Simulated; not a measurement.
The electronic bands computed for (9,0) C nanotube.

Level of theory: DFT PBE, plane waves, PAW; relaxation at a fixed period. Settings: stretch 0.98, cutoff 420 eV, 1×1×15 k-mesh, Fermi-Dirac occupations, smearing width 0.05 eV, PAW set soft 2. Values taken over the cell's volume include its vacuum. The program's warnings: stress SCF threshold loose.

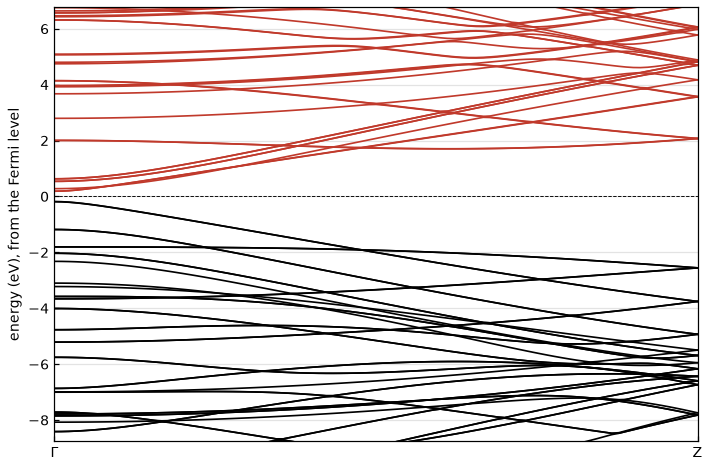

Electronic bands along the path; lines of filled and empty bands in two colours.

Describe the result.

The 144 valence electrons fill 72 bands exactly, which allows a gap. On this path the gap is direct, 0.37 eV, with the valence top at Γ and the conduction bottom at Γ.

Electronic bands along the path, in eV, zero at the Fermi level; v1 is the highest filled band, c1 the lowest empty one:

```
point     v4     v3     v2     v1    c1    c2    c3    c4
    Γ  -1.18  -1.18  -0.19  -0.18  0.19  0.19  0.28  0.54
    Z  -2.56  -2.56  -2.55  -2.55  2.07  2.07  2.08  2.08
```

Measured cost: 5.1 min on 4 threads of Arm Neoverse N1, shared host (relaxation of atoms and bands, PBE, C, 36 atoms, k-mesh 1×1×15, cutoff 420 eV).

[Logs are printed without paths, hosts, clocks, repeated set-up lines and the standing remarks that a program may print on its own settings, such as how far it seeks lower states.]

[Hosts, paths, dates, database ids (printed as entryN), source tags and the programs' standing remarks are cut or masked in the printed files.]
